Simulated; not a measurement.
# What SrHfO3 (model cell, started as cubic perovskite with Hf in the octahedra) distorts into

Which phase does SrHfO3 (model cell, started as cubic perovskite with Hf in the octahedra) fall into along its unstable mode, and how much energy does it gain?

Main program and level: unnamed code; DFT PBEsol, scalar-relativistic, plane waves, PAW; PAW set soft_1.

The structure was built from a prototype and need not be the compound's stable phase.

## 1. Starting point

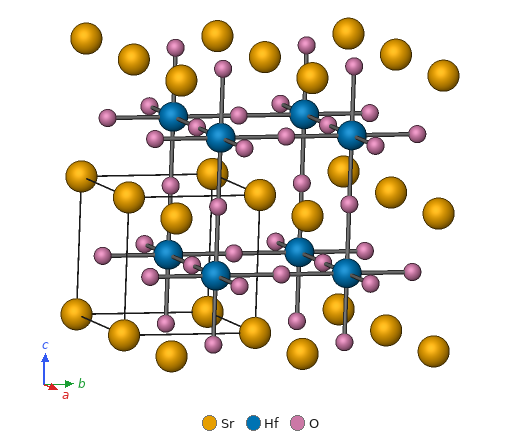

Start, viewed slightly off an axis; strontium orange, hafnium blue, oxygen pink. 2×2×2 cells are drawn. Some periodic images of atoms are drawn too.

## 2. Response at finite wavevector

The cell comes from relaxations at this level that are not shown. Stability and thermal properties need the whole zone. Linear response on a 4×4×4 q mesh gives force constants as far as a supercell of that size would, and the tensors from the zone-centre run are typed in so that the long-range dipole term is interpolated apart.

The input, input.yaml:

```yaml
crystal:
  lattice:
    - [4.1062890954, 0.0, 0.0]
    - [0.0, 4.1062890954, 0.0]
    - [0.0, 0.0, 4.1062890954]
  atoms:
    - { symbol: Sr, position: [0.0, 0.0, 0.0] }
    - { symbol: Hf, position: [0.5, 0.5, 0.5] }
    - { symbol: O, position: [0.5, 0.5, 0.0] }
    - { symbol: O, position: [0.5, 0.0, 0.5] }
    - { symbol: O, position: [0.0, 0.5, 0.5] }
kpoints:
  mp_grid: { grid: [8, 8, 8] }
hamiltonian:
  xc: pbesol
  pseudopotentials: { kind: paw, paw: { folder: soft_1 }, xc_functional: pbe }
scf:
  occupations: { method: fixed }
output:
  eigenvalues: true
phonons:
  method: dfpt
  qmesh: [4, 4, 4]
  temperatures: { t_max: 1000, t_step: 50 }
  qpath:
    path:
      - [[0.0, 0.0, 0.0], [0.0, 0.5, 0.0], [0.5, 0.5, 0.0], [0.0, 0.0, 0.0], [0.5, 0.5, 0.5], [0.0, 0.5, 0.0]]
      - [[0.5, 0.5, 0.5], [0.5, 0.5, 0.0]]
    npoints: 10
  non_analytic_term:
    high_frequency_dielectric_tensor: [[4.4716, 0.0, 0.0], [0.0, 4.4716, 0.0], [0.0, 0.0, 4.4716]]
    born_effective_charges:
      - { species: Sr, tensor: [[2.5895, 0.0, 0.0], [0.0, 2.5895, 0.0], [0.0, 0.0, 2.5895]] }
      - { species: Hf, tensor: [[5.7673, 0.0, 0.0], [0.0, 5.7673, 0.0], [0.0, 0.0, 5.7673]] }
      - { species: O, tensor: [[-1.8567, 0.0, 0.0], [0.0, -1.8567, 0.0], [0.0, 0.0, -4.6434]] }
      - { species: O, tensor: [[-1.8567, 0.0, 0.0], [0.0, -4.6434, 0.0], [0.0, 0.0, -1.8567]] }
      - { species: O, tensor: [[-4.6434, 0.0, 0.0], [0.0, -1.8567, 0.0], [0.0, 0.0, -1.8567]] }
    source: "zone-centre run at this cell"
```

On the command line:

```
$ dft run input.yaml --threads 4 --pin off --max-ram 16384MiB --backend cpu --events-out ev --progress --plain --runs-dir out
```

Numbers of over 12 decimals in the logs are rounded to 6 here.

What it wrote:

```text
Engine: dft, aarch64-unknown-linux-gnu
Pseudopotentials: kind: paw
Pseudopotential: Sr, paw, valence charge 10, recommended cutoff 420 eV (normal), soft_1/Sr.paw
Pseudopotential: Hf, paw, valence charge 26, recommended cutoff 420 eV (normal), soft_1/Hf.paw
Pseudopotential: O, paw, valence charge 6, recommended cutoff 420 eV (normal), soft_1/O.paw
Functional definition: PBEsol
  exchange = pbesol_x
  correlation = pbesol_c
Crystal: 5 atoms, lattice volume = 69.239 Å³
Basis set: ecut = 420 eV, 1357 PW (Γ), exchange–correlation on 60×60×60 points (8 copies of the dense FFT grid, shifted against one another)
Bands: 33, of which v1, the nominal top of the filled ones, is band 27 counted from 1 (26 counted from 0)
Symmetry: 48 space group operations
k-points: 35 of 512
Non-local potential: Sr, projectors of the file, l = 0: 3, l = 1: 2, l = 2: 2
Non-local potential: Hf, projectors of the file, l = 0: 3, l = 1: 2, l = 2: 2, l = 3: 3
Non-local potential: O, projectors of the file, l = 0: 2, l = 1: 2, l = 2: 1
PAW form: soft (Blöchl's): semilocal exchange-correlation on the pseudo side does not see the compensation charge
PAW frozen core: Sr, regenerated for the run's functional, and the local potential with it (the file was generated under x = pbe(κ = 0.804, μ = 0.219515), c = pbe(β = 0.066725))
PAW frozen core: Hf, regenerated for the run's functional, and the local potential with it (the file was generated under x = pbe(κ = 0.804, μ = 0.219515), c = pbe(β = 0.066725))
PAW frozen core: O, regenerated for the run's functional, and the local potential with it (the file was generated under x = pbe(κ = 0.804, μ = 0.219515), c = pbe(β = 0.066725))
PAW one-centre angular grid: Sr, 110 points (default); XC on 64 Gauss nodes
PAW one-centre angular grid: Hf, 590 points (default); XC on 64 Gauss nodes
PAW one-centre angular grid: O, 110 points (default); XC on 64 Gauss nodes
Initial density: superposition of atomic densities (chi_scale 0.1, normalization cell, long waves kept (reshape's long-wave potential 0.00 eV rms))
Initial wavefunctions: pseudopotential atomic-orbital guess
Functional: x = pbesol(κ = 0.804, μ = 0.123457), c = pbesol(β = 0.046)
SCF iter   1: F=—  HF=-20784.020240 eV  |F-HF|=—  |Δ(HF+E_count)|=         —  Δρ=9.19e-2  dr2=4.77e0  ethr=3.10e-3  ⟨swp⟩=5.1  Hψ=4333  notcnv=0  defer=110
preconditioner: auto → Resta (q_TF=auto, 2.618 Å⁻¹)  ε∞=4.7  [insulator: Δε(μ)=2.194 eV  Ē_g=15.450 eV  n_scr=18 (ndim 8)  ℏωp=29.6 eV  f_vac=0.000  ε∞_Penn≈4.7]
SCF iter   2: F=—  HF=-20782.961010 eV  |F-HF|=—  |Δ(HF+E_count)|=    1.06e0  Δρ=3.39e-2  dr2=6.99e-1  ethr=3.10e-3  ⟨swp⟩=2.8  Hψ=2571  notcnv=0  defer=108
SCF iter   3: F=—  HF=-20782.799189 eV  |F-HF|=—  |Δ(HF+E_count)|=   1.62e-1  Δρ=1.87e-2  dr2=2.09e-1  ethr=1.29e-3  ⟨swp⟩=2.0  Hψ=1750  notcnv=0  defer=119
SCF iter   4: F=—  HF=-20782.772925 eV  |F-HF|=—  |Δ(HF+E_count)|=   2.63e-2  Δρ=6.12e-3  dr2=1.36e-2  ethr=3.88e-4  ⟨swp⟩=3.0  Hψ=2195  notcnv=0  defer=127
SCF iter   5: F=—  HF=-20782.779735 eV  |F-HF|=—  |Δ(HF+E_count)|=   6.81e-3  Δρ=2.40e-3  dr2=3.41e-3  ethr=2.51e-5  ⟨swp⟩=2.0  Hψ=1945  notcnv=0  defer=134
SCF iter   6: F=—  HF=-20782.780300 eV  |F-HF|=—  |Δ(HF+E_count)|=   5.66e-4  Δρ=4.08e-4  dr2=1.17e-4  ethr=6.32e-6  ⟨swp⟩=2.2  Hψ=2124  notcnv=0  defer=134
SCF iter   7: F=—  HF=-20782.780460 eV  |F-HF|=—  |Δ(HF+E_count)|=   1.60e-4  Δρ=1.60e-4  dr2=1.91e-5  ethr=2.16e-7  ⟨swp⟩=2.0  Hψ=2049  notcnv=0  defer=118
SCF iter   8: F=—  HF=-20782.780493 eV  |F-HF|=—  |Δ(HF+E_count)|=   3.25e-5  Δρ=5.23e-5  dr2=2.21e-6  ethr=3.54e-8  ⟨swp⟩=2.0  Hψ=1972  notcnv=0  defer=87
SCF iter   9: F=—  HF=-20782.780490 eV  |F-HF|=—  |Δ(HF+E_count)|=   2.60e-6  Δρ=1.11e-5  dr2=1.12e-7  ethr=4.10e-9  ⟨swp⟩=2.3  Hψ=1942  notcnv=0  defer=73
SCF iter  10: F=—  HF=-20782.780490 eV  |F-HF|=—  |Δ(HF+E_count)|=   3.17e-9  Δρ=1.62e-6  dr2=1.33e-9  ethr=2.07e-10  ⟨swp⟩=2.2  Hψ=1883  notcnv=0  defer=73
SCF iter  11: F=—  HF=-20782.780490 eV  |F-HF|=—  |Δ(HF+E_count)|=  6.11e-10  Δρ=2.57e-7  dr2=3.31e-11  ethr=2.47e-12  ⟨swp⟩=2.2  Hψ=2020  notcnv=0  defer=73
SCF iter  12: F=-20782.780490 eV  HF=-20782.780490 eV  |F-HF|=3.64e-12  |Δ(HF+E_count)|=  1.46e-11  Δρ=1.06e-7  dr2=4.90e-12  ethr=1.00e-12  ⟨swp⟩=15.6  Hψ=8012  notcnv=0
SCF 1 converged in 12 iterations: F = -20782.780490 eV  dr2 = 4.90e-12
  greatest PAW one-centre occupation: 0.999 electrons in one spin orbital (limit 2), on the Hf atom at site 1 (counted from 0), in its partial waves of l = 0
NSCF: frozen V_eff on 35 k-points
NSCF: frozen V_eff on 125 k-points
DFPT response loops at q = (0, 0, 0) (fractional): preconditioner auto → none (the input reference at scf.mixing.eps_inf says where Resta's filter doesn't serve); β = 0.50; Broyden in place of MSR1
NSCF: frozen V_eff on 400 k-points
DFPT response loops at q = (0, 0, 0.25) (fractional): preconditioner auto → Resta (q_TF=auto, 2.618 Å⁻¹)  ε∞=4.0 (no band partly filled); β = 1.00, the filter's whole step (`scf.mixing.beta` (0.50) is not read by the response loops at its default; to damp them type it under 1.00, their step now; it binds the ground state too); Broyden in place of MSR1
NSCF: frozen V_eff on 250 k-points
DFPT response loops at q = (0, 0, -0.5) (fractional): mixed as the last ones told, above
NSCF: frozen V_eff on 640 k-points
DFPT response loops at q = (0, 0.25, 0.25) (fractional): mixed as the last ones told, above
NSCF: frozen V_eff on 400 k-points
DFPT response loops at q = (0, 0.25, -0.5) (fractional): mixed as the last ones told, above
NSCF: frozen V_eff on 250 k-points
DFPT response loops at q = (0, -0.5, -0.5) (fractional): mixed as the last ones told, above
NSCF: frozen V_eff on 1024 k-points
DFPT response loops at q = (0.25, 0.25, 0.25) (fractional): preconditioner auto → none (the input reference at scf.mixing.eps_inf says where Resta's filter doesn't serve); β = 0.50; Broyden in place of MSR1
NSCF: frozen V_eff on 640 k-points
DFPT response loops at q = (0.25, 0.25, -0.5) (fractional): preconditioner auto → Resta (q_TF=auto, 2.618 Å⁻¹)  ε∞=4.0 (no band partly filled); β = 1.00, the filter's whole step (`scf.mixing.beta` (0.50) is not read by the response loops at its default; to damp them type it under 1.00, their step now; it binds the ground state too); Broyden in place of MSR1
NSCF: frozen V_eff on 400 k-points
DFPT response loops at q = (0.25, -0.5, -0.5) (fractional): mixed as the last ones told, above
NSCF: frozen V_eff on 250 k-points
DFPT response loops at q = (-0.5, -0.5, -0.5) (fractional): preconditioner auto → none (the input reference at scf.mixing.eps_inf says where Resta's filter doesn't serve); β = 0.50; Broyden in place of MSR1
SCF converged after 12 iterations
Free energy (F): -20782.780490 eV
Harris-Foulkes:  -20782.780490 eV  (|F-HF|=3.64e-12)
Internal energy: -20782.780490 eV  (E = F + TS)
E sigma→0 (E₀):  -20782.780490 eV
Fermi energy:    10.344958 eV
--- Per-component energies (eV) ---
  E_band       = -152.109326
  E_kinetic    = 1145.111014
  E_local      = -9516.775180  (includes V_loc(G=0)·N_el)
  E_nonlocal   = 464.287065
  E_hartree    = 4341.771169
  E_xc         = -651.961512
  E_vxc        = -684.173250  (∫ρ·V_xc dr)
  E_paw        = -10692.053112  (= ΣΔE_a)
  E_vpaw       = -244.103679  (= ΣTr[D̂ρ^β])
  E_aug_tail   = 0.002306  (compensation charges beyond the density's cutoff)
  E_ewald      = -5874.653509
  E_core_change = 1.491268  (= ΣΔE_core)
  E_smearing   = -0.000000  (= −TS)
  E_closure    = -0.000000  (closes the sum)
  Σ components = -20782.780490   (vs F -20782.780490, Δ=0.00e0)
--- Band table (eV; the first three rows and the last of 35) ---
  k-point 0: bands = [... 23 lower, 9.3641, 10.1688, 10.1688, 10.1688, 14.0688, 14.0688, 14.0688, 14.9097, ... 2 higher]
  k-point 1: bands = [... 23 lower, 9.2506, 9.6536, 10.1139, 10.1139, 14.1370, 14.4582, 14.4582, 15.2568, ... 2 higher]
  k-point 2: bands = [... 23 lower, 8.8338, 9.0007, 10.0325, 10.0325, 14.3197, 15.3857, 15.3857, 15.9444, ... 2 higher]
  k-point 34: bands = [... 23 lower, 6.8127, 10.3450, 10.3450, 10.3450, 16.5495, 16.5495, 16.5495, 18.6045, ... 2 higher]
--- Phonons (Γ-DFPT): 4 representative perturbations + reference (Σ response iterations 12) ---
  ASR residual: 8.733e-5 → 0.000e0 eV/Å²; symmetrization residual: 2.212e-6 eV/Å²
  ASR residual per site (eV/Å²): 4.91e-5 2.75e-5 8.73e-5 8.73e-5 8.73e-5
  Γ frequencies (cm⁻¹): -58.75 -58.75 -58.75 0.00 0.00 0.00 120.16 120.16 120.16 179.47 179.47 179.47 587.67 587.67 587.67
--- Phonons (arbitrary-q DFPT): 10 irreducible q on the 4×4×4 mesh ---
  q = [0.0000, 0.0000, 0.0000] (star 1, of the zone-centre solve; hermiticity 2.43e-7, symmetrization 4.92e-12): -58.75 -58.75 -58.75 -0.00 -0.00 0.00 120.16 120.16 120.16 179.47 179.47 179.47 587.67 587.67 587.67
  q = [0.0000, 0.0000, 0.2500] (star 6, 9 solved perturbations in 1560 linear systems a pass and spin channel, the states on 200 of 512 k-point pairs; hermiticity 2.02e-7, symmetrization 2.00e-12): -14.23 -14.23 51.58 51.58 114.11 144.63 149.16 153.07 153.07 201.88 201.88 360.90 583.82 583.82 777.64
  q = [0.0000, 0.0000, -0.5000] (star 3, 9 solved perturbations in 975 linear systems a pass and spin channel, the states on 125 of 512 k-point pairs; hermiticity 1.79e-7, symmetrization 1.46e-13): 46.17 46.17 64.77 64.77 144.49 156.89 156.89 170.93 176.88 240.47 240.47 372.11 579.61 579.61 798.22
  q = [0.0000, 0.2500, 0.2500] (star 12, 9 solved perturbations in 2460 linear systems a pass and spin channel, the states on 320 of 512 k-point pairs; hermiticity 1.12e-7, symmetrization 6.67e-14): -60.95 38.94 39.06 84.85 88.75 130.30 140.60 194.48 205.50 239.98 250.84 370.40 580.01 624.30 798.74
  q = [0.0000, 0.2500, -0.5000] (star 12, 15 solved perturbations on 200 of 512 k-point pairs; hermiticity 9.44e-8, symmetrization 6.16e-14): -85.77 43.05 55.92 61.66 96.89 134.41 171.40 200.84 241.11 259.02 286.45 379.30 575.86 631.05 818.36
  q = [0.0000, -0.5000, -0.5000] (star 3, 9 solved perturbations in 975 linear systems a pass and spin channel, the states on 125 of 512 k-point pairs; hermiticity 1.50e-7, symmetrization 4.68e-13): -163.56 -19.41 -19.41 63.97 104.61 166.96 166.96 241.82 241.82 301.89 301.89 386.78 571.77 649.77 838.41
  q = [0.2500, 0.2500, 0.2500] (star 8, 4 solved perturbations in 1376 linear systems a pass and spin channel, the states on 512 of 512 k-point pairs; hermiticity 4.24e-8, symmetrization 7.64e-13): -70.50 -39.10 -39.10 66.38 66.38 76.74 178.97 192.05 192.05 299.07 299.07 370.84 620.19 620.19 817.39
  q = [0.2500, 0.2500, -0.5000] (star 12, 9 solved perturbations in 2460 linear systems a pass and spin channel, the states on 320 of 512 k-point pairs; hermiticity 1.28e-7, symmetrization 1.75e-13): -108.26 -67.71 -17.47 57.97 59.78 80.58 182.17 186.06 238.74 314.86 327.49 375.25 616.02 632.64 835.18
  q = [0.2500, -0.5000, -0.5000] (star 6, 9 solved perturbations in 1560 linear systems a pass and spin channel, the states on 200 of 512 k-point pairs; hermiticity 1.22e-7, symmetrization 6.80e-14): -169.74 -93.22 -93.22 67.43 67.80 67.80 177.61 236.12 236.12 342.54 342.54 376.40 618.52 645.13 852.00
  q = [-0.5000, -0.5000, -0.5000] (star 1, 4 solved perturbations in 350 linear systems a pass and spin channel, the states on 125 of 512 k-point pairs; hermiticity 1.76e-7, symmetrization 3.33e-12): -175.82 -175.82 -175.82 68.27 68.27 68.27 230.32 230.32 230.32 365.51 365.51 365.51 640.43 640.43 866.04
  sum rule: each row above includes the acoustic sum rule's correction from the zone centre's row sums; it moved no ω² by more than (1.22 cm⁻¹)²
  mesh force constants: q→R imaginary residual 1.28e-18; ASR residual 8.733e-5 → 0.000e0 eV/Å²; symmetrization residual 1.776e-14 eV/Å²
  interpolated dispersion: 63 rows × 15 modes
  density of states and harmonic sums: on the 16×16×16 q-mesh, interpolated from the force constants of a 4×4×4 supercell (with the dipole–dipole term of supplied tensors)
  largest difference from the sums on the solved wave vectors: F 1.00e-1 eV, S 1.35e-4 and C_V 3.45e-5 eV/K
  zero-point energy: 0.239802 eV/cell   skipped modes (ω ≤ 0): 292, of them read as no rigid motion or as one in doubt: 289 (1.660e0 modes/cell left out, lowest -175.82 cm⁻¹)   left out of the sums: 1.11e-1 of the cell's modes: C_V's classical limit lies that fraction below 3 k_B per atom; for a crystal, a wire or a layer, F and S can be off by more, and a phonons.interpolated_qmesh denser along its periods is the remedy for the sampling
```

Wall time 18 min (4 threads of Arm Neoverse V1, shared host); peak memory 2.9 GiB; 71 min of CPU time.

In the SCF lines HF is the Harris–Foulkes energy and dr2 the Hartree energy of the density residual, in eV; the loop may stop once dr2 is under the threshold and the program's other checks hold. Hψ counts applications of the Hamiltonian.

Numbers from this step:

- gap on the k-mesh: 3.724 eV
- volume per atom: 13.85 Å³
- sum-rule residual before enforcement: 8.73e-5 eV/Å²
- lowest frequency on the path: -175.8 cm⁻¹
- point group: m-3m
- highest frequency on the path or at a solved wavevector: 866.0 cm⁻¹
- highest optical mode at the zone centre (no LO-TO term): 587.7 cm⁻¹
- lowest optical zone-centre mode: -58.75 cm⁻¹
- lowest mode on the q mesh (acoustic modes at Γ apart): -175.8 cm⁻¹

Frequencies (cm⁻¹) solved at each irreducible wavevector; negative means imaginary. Frequencies by wavevector, by row:

```
q in reciprocal lattice units  star  mode 1  mode 2  mode 3  mode 4  mode 13  mode 14  mode 15
                        0 0 0     1   -58.8   -58.8   -58.8       0    587.7    587.7    587.7
                     0 0 0.25     6   -14.2   -14.2    51.6    51.6    583.8    583.8    777.6
                     0 0 -0.5     3    46.2    46.2    64.8    64.8    579.6    579.6    798.2
                  0 0.25 0.25    12     -61    38.9    39.1    84.8      580    624.3    798.7
                  0 0.25 -0.5    12   -85.8      43    55.9    61.7    575.9      631    818.4
                  0 -0.5 -0.5     3  -163.6   -19.4   -19.4      64    571.8    649.8    838.4
               0.25 0.25 0.25     8   -70.5   -39.1   -39.1    66.4    620.2    620.2    817.4
               0.25 0.25 -0.5    12  -108.3   -67.7   -17.5      58      616    632.6    835.2
               0.25 -0.5 -0.5     6  -169.7   -93.2   -93.2    67.4    618.5    645.1      852
               -0.5 -0.5 -0.5     1  -175.8  -175.8  -175.8    68.3    640.4    640.4      866
```

Interpolated from a 4×4×4 q mesh, with the LO-TO term (at Γ the limit along the path; where Γ stands inside the path, tables give the limit on arrival). The phonon branches at the labelled points (cm⁻¹):

```
    point  branch 1  branch 2  branch 3  branch 4  branch 12  branch 13  branch 14  branch 15
        Γ       -59       -59         0         0        348        588        588        752
        X        46        46        65        65        372        580        580        798
        M      -164       -19       -19        64        387        572        650        838
        Γ       -59       -59         0         0        348        588        588        752
        R      -176      -176      -176        68        366        640        640        866
        X        46        46        65        65        372        580        580        798
jump to R      -176      -176      -176        68        366        640        640        866
        M      -164       -19       -19        64        387        572        650        838
```

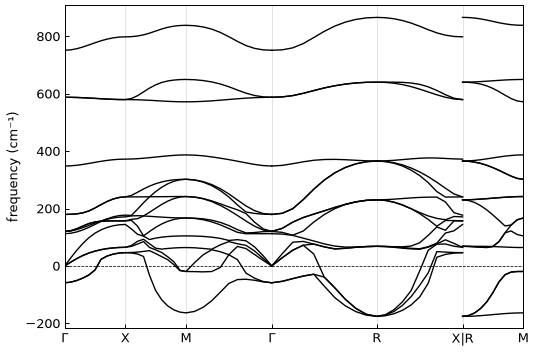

Phonon branches along the path.

Symmetry leaves 10 wavevectors to solve. The lowest mode among them, the acoustic zeros apart, lies at q = (-0.5, -0.5, -0.5) and is imaginary, 175.8i cm⁻¹, so the energy falls along it.

## 3. The mode frozen in, largest atomic shift 0 Å

The mode followed lies at q = (-0.5, -0.5, -0.5) with frequency 175.8i cm⁻¹ and is 3-fold degenerate, the softest among the wavevectors solved. At small amplitude the distorted cell has space group no. 140 by a symmetry search on the positions. The undistorted cell that holds it gives the zero of energy on the same k mesh.

System of this step: SrHfO3 (model cell, started as cubic perovskite with Hf in the octahedra). The structure is cubic, space group Pm-3m (No. 221). Conventional cell: a = 4.106 Å, b = 4.106 Å, c = 4.106 Å, α = 90.00°, β = 90.00°, γ = 90.00°. Nearest to Sr lie 12 O at 2.90 Å. Hf has 6 O at 2.05 Å nearest. Nearest to O lie 2 Hf at 2.05 Å and 4 Sr at 2.90 Å. Farther neighbours and most contacts between anions are not listed.

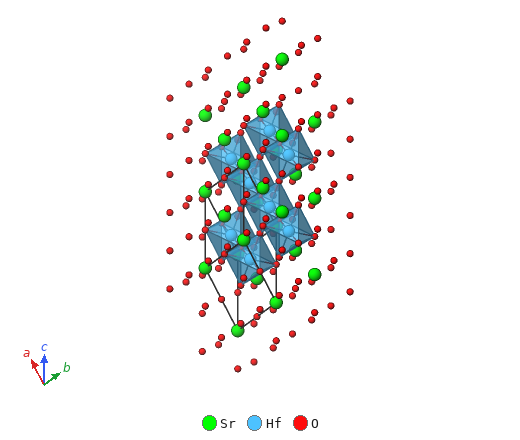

The cell of this step (strontium green, hafnium blue, oxygen red). 1×2×2 cells are drawn. Some periodic images of atoms are drawn too.

The input, input.yaml:

```yaml
crystal:
  lattice:
    - [4.1062890954, 4.1062890954, 0.0]
    - [4.1062890954, 0.0, 4.1062890954]
    - [4.1062890954, 0.0, -4.1062890954]
  atoms:
    - { symbol: Sr, position: [0.0, 0.0, 0.0] }
    - { symbol: Sr, position: [0.0, 0.5, 0.5] }
    - { symbol: Hf, position: [0.5, 0.25, 0.75] }
    - { symbol: Hf, position: [0.5, 0.75, 0.25] }
    - { symbol: O, position: [0.5, 0.0, 0.0] }
    - { symbol: O, position: [0.5, 0.5, 0.5] }
    - { symbol: O, position: [0.0, 0.5, 0.0] }
    - { symbol: O, position: [0.0, 0.0, 0.5] }
    - { symbol: O, position: [0.5, 0.0, 0.5] }
    - { symbol: O, position: [0.5, 0.5, 0.0] }
kpoints:
  mp_grid: { grid: [6, 6, 6] }
hamiltonian:
  xc: pbesol
  pseudopotentials: { kind: paw, paw: { folder: soft_1 }, xc_functional: pbe }
scf:
  occupations: { method: gaussian, width: 0.02 }
output:
  forces: true
  stress: true
  eigenvalues: true
```

What it wrote:

```text
[...]
Crystal: 10 atoms, lattice volume = 138.477 Å³
Basis set: ecut = 420 eV, 2733 PW (Γ), exchange–correlation on 80×80×80 points (8 copies of the dense FFT grid, shifted against one another)
Bands: 65, of which v1, the nominal top of the filled ones, is band 54 counted from 1 (53 counted from 0)
Symmetry: 96 space group operations
[...]
k-points: 16 of 216
[...]
k-point 0: bands = [... 50 lower, 10.1688, 10.3450, 10.3450, 10.3450, 14.0688, 14.0688, 14.0688, 14.9097, ... 5 higher]
  k-point 1: bands = [... 50 lower, 9.9441, 10.1775, 10.1775, 10.2718, 14.4147, 14.4306, 14.4306, 15.3645, ... 5 higher]
  k-point 2: bands = [... 50 lower, 9.5895, 9.8224, 9.8224, 10.0781, 15.1457, 15.1457, 15.3156, 16.2644, ... 5 higher]
  k-point 15: bands = [... 50 lower, 9.4232, 9.5665, 9.7880, 10.0773, 15.2339, 16.3554, 16.7054, 16.8807, ... 5 higher]
[key lines of the parts left out:]
SCF converged after 10 iterations
Free energy (F): -41565.561175 eV
Fermi energy:    12.206872 eV
P = ⅓ Tr σ = -0.0062 GPa (-0.062 kbar)
```

Wall time 3.6 s (4 threads); peak memory 0.56 GiB; 13 s of CPU time.

Numbers from this step:

```yaml
pressure: -0.006168 GPa
energy_from_the_undistorted_cell: 0 meV/atom
```

At this level the gap is 3.72 eV on the k-mesh of the self-consistent run, which can miss the band edges.

(Continued in part 2 of 3.)

[Logs are printed without paths, hosts, clocks, repeated set-up lines and the standing remarks that a program may print on its own settings, such as how far it seeks lower states.]

[Hosts, paths, dates, database ids (printed as entryN), source tags and the programs' standing remarks are cut or masked in the printed files.]
